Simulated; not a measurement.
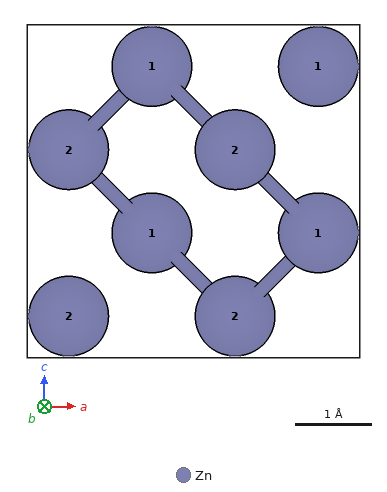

Figure 1. The structure as given in the input (ball-and-stick view of the cell 4 times as large as that of the calculation, set on its symmetry axes, along the b axis; atoms are numbered from 1 in the order of the input). An atom can appear more than once, as a periodic image.

Single-point calculation, with input and output: Zn

Zn (Fd-3m, 2 atoms in the cell), set up with DFT, LDA, plane waves, PAW.

### The input
```yaml
crystal:
  lattice:
    - [0.0, 2.2031172393, 2.2031172393]
    - [2.2031172393, 0.0, 2.2031172393]
    - [2.2031172393, 2.2031172393, 0.0]
  atoms:
    - { symbol: Zn, position: [-0.125, -0.125, -0.125] }
    - { symbol: Zn, position: [0.125, 0.125, 0.125] }
kpoints:
  mp_grid: { grid: [13, 13, 13] }
scf:
  occupations: { method: fermi_dirac, width: 0.1 }
  max_iter: 60
hamiltonian:
  xc: lda
  pseudopotentials: { kind: paw }
output:
  force: true
  stress: true
  eigenvalues: true
basis:
  ecutwfc: 250
```

Hardware: 1 thread of Arm Neoverse V2, 112 GiB of memory available, shared host.

Launched with:
```bash
dft run input.yaml --threads 1 --pin off --max-ram 2048MiB --backend cpu --events-out ev --progress --plain --runs-dir out
```

### What the program printed
```
Error: YAML parse error: error: line 18 column 3: unknown field `force`, expected one of write_density, write_potential, write_potential_components, volumetric_format, write_bands, fatbands, populations, hubbard, elf, band_densities, bader, dos, optics, efg, charged_corrections, wannier, polarization, topological_invariants, transmission, current_voltage, crpa, pair_interaction, rpa_energy, embedding, core_levels, xc_energy_on_converged_density, boltztrap, local_orbitals, orbitals, eigenstates, states_by_energy, atomic_orbital_hamiltonian, active_space, given_orbital_levels, support_matrices, forces, stress, cutoff_correction, eigenvalues, band_residual_tolerance, publish_guard_bands
  --> <input>:18:3
   |
16 |   pseudopotentials: { kind: paw }
17 | output:
18 |   force: true
   |   ^ unknown field `force`, expected one of write_density, write_potential, write_potential_components, volumetric_format, write_bands, fatbands, populations, hubbard, elf, band_densities, bader, dos, optics, efg, charged_corrections, wannier, polarization, topological_invariants, transmission, current_voltage, crpa, pair_interaction, rpa_energy, embedding, core_levels, xc_energy_on_converged_density, boltztrap, local_orbitals, orbitals, eigenstates, states_by_energy, atomic_orbital_hamiltonian, active_space, given_orbital_levels, support_matrices, forces, stress, cutoff_correction, eigenvalues, band_residual_tolerance, publish_guard_bands
19 |   stress: true
20 |   eigenvalues: true
   |
```

### What the run reported

```json
{"quantity": "outcome", "value": "refused by the program"}
{"quantity": "space group (tolerance 0.01 Å)", "value": "Fd-3m (227)"}
```

### What went wrong

This input holds a deliberate fault: a misspelt key (`output.forces`). The program refused the input: “YAML parse error: error: line 18 column 3: unknown field `force`, expected one of write_density, write_potential, write_potential_components, volumetric_format, write_bands, fatbands, populations, hubbard, elf, band_densities, bader, dos, optics, efg, charged_corrections, wannier, polarization, topological_invariants, …”

Cost: the run behind this (2 atoms in its input) lasted 0.02 s of wall time on one thread of Arm Neoverse V2. The machine was shared with other jobs. The program was a development build.
